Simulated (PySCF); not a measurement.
**C3H7FOSi (SMILES FC/C=C\O[SiH3]): density, localisation and related maps**

```yaml
atoms:
  - { symbol: F, position_ang: [-3.2961, -1.4854, -0.3481] }
  - { symbol: C, position_ang: [-2.2106, -0.7336, -0.5805] }
  - { symbol: C, position_ang: [-1.8319, 0.0385, 0.6719] }
  - { symbol: C, position_ang: [-0.5719, 0.1380, 0.9151] }
  - { symbol: O, position_ang: [0.4691, -0.1703, 0.0343] }
  - { symbol: Si, position_ang: [1.9546, 0.3481, -0.3559] }
  - { symbol: H, position_ang: [-1.4722, -1.4153, -1.0490] }
  - { symbol: H, position_ang: [-2.4038, -0.0361, -1.3609] }
  - { symbol: H, position_ang: [-2.5166, 0.1309, 1.5421] }
  - { symbol: H, position_ang: [-0.1460, 0.3882, 1.8194] }
  - { symbol: H, position_ang: [2.4140, 1.1712, 0.9677] }
  - { symbol: H, position_ang: [1.8504, 1.3745, -1.4844] }
  - { symbol: H, position_ang: [2.7441, -0.8352, -0.6556] }
```

Geometry: GFN2-xTB, MD frame at 250 fs, 600 K.

The calculation used PBE0/pcSseg-1, SCF density, gas phase, non-relativistic (PySCF 2.14.0).

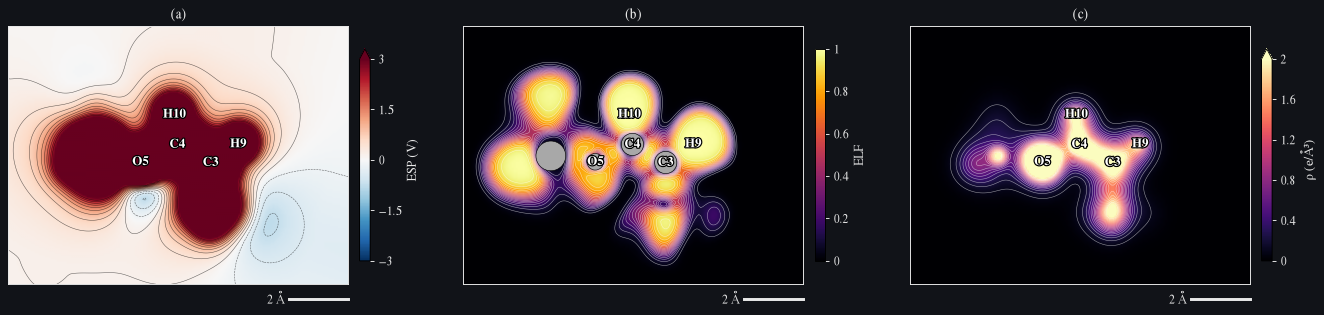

Figure 1. (a) electrostatic potential; (b) electron localisation function; (c) electron density on the plane of atoms C3, C4 and H10. Grey discs cover the atomic cores in the ELF map.

Q: What does the map show?

A: Atoms in the plane: C, O and H.
C–C (1.29 Å): the density is about 2.5 e/Å³ at the midpoint; the ELF peaks at about 0.95 between the atoms: a short, multiple covalent bond.
C–O (1.40 Å): the density is about 2 e/Å³ at the midpoint, with its minimum of 1.7 e/Å³ about 0.5 Å from C; the ELF peaks at about 0.90 between the atoms (a shared but strongly polarised pair).
C–H (1.03 Å): ρ at the midpoint is about 2.3 e/Å³; the ELF climbs to about 1 towards the hydrogen, as it does in any bond to H (a covalent bond by its length).
The ELF also peaks beside O5, away from the bonds: lone-pair regions.
In this plane, outside the dense part of the molecule, the potential is most negative (−0.8 V) near F1, which lies off the plane.

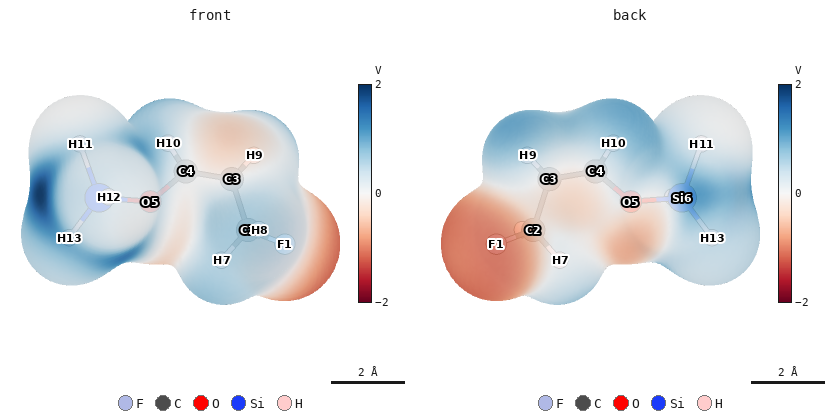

Figure 2. The electrostatic potential painted on the density surface at 0.002 e/bohr³, seen from the front and from behind; red is negative and blue positive.

Q: Describe the electrostatic potential map.

A: The most negative region (about −1.1 V) lies over F1, the most positive (about +1.9 V) over Si6.

Q: What dipole moment does the calculation give?

A: Its dipole moment is 1.99 D.

Timing: the PBE0/pcSseg-1 NMR shielding run behind this (13 atoms in its input) took 44 s on one thread of Intel Xeon at 2.5 GHz, with a peak memory of 0.7 GiB. The host was shared with other jobs, which can slow a run.
